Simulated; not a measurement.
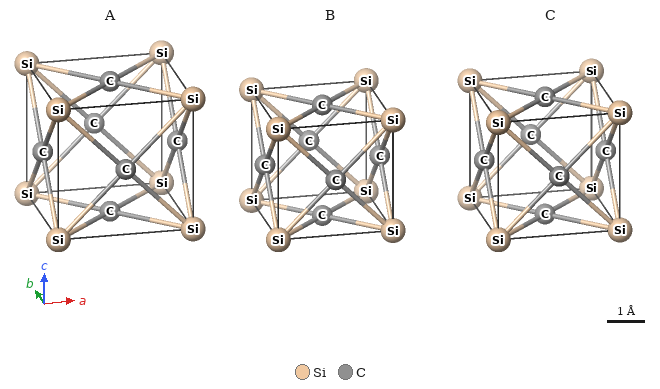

3 geometries from one relaxation of solid SiC₃ (a generated structure, set up in Pm-3m) (coarse preliminary run), in shuffled order. The picture is a ball-and-stick view of the cell of the calculation, seen from a free direction.

Theory: DFT PBE, scalar-relativistic, plane waves, PAW. Settings: plane-wave cutoff 420 eV; k-point mesh 4 × 4 × 4; occupations gaussian; smearing width 0.1 eV; no spin polarisation; cell and atoms relaxed; force threshold 0.04 eV/Å; at most 70 steps.

Q: Put them in the order of the run, from the start to the converged end.

A: A, C, B. They are steps 0, 2, 7, at +662 meV per atom, +119 meV per atom relative to the last. The atoms keep their places relative to the cell (all moves are under 0.005 Å). The volume changes by −38.3 %, with a = b = c 3.742 → 3.185 Å (−14.9 %). Near-neighbour distances that change, for instance: C–Si 2.646 → 2.252 Å. The space group stays Pm-3m (No. 221). The energy falls by 662 meV per atom in 5 accepted moves (7 points after the start). All forces vanish by symmetry, so only the cell relaxes. The pressure goes from −25.76 to −0.04 GPa. The SCF was repeated twice at an unchanged geometry on a basis and grid sized afresh for the cell, which shifted the energy by 1.9 meV per atom at most. Cost: 5.7 s on 1 thread of Arm Neoverse V1, on a shared host, peak memory 0.27 GiB.

Limits of the set-up: the k-point mesh may be coarse for a cell with partly filled bands.
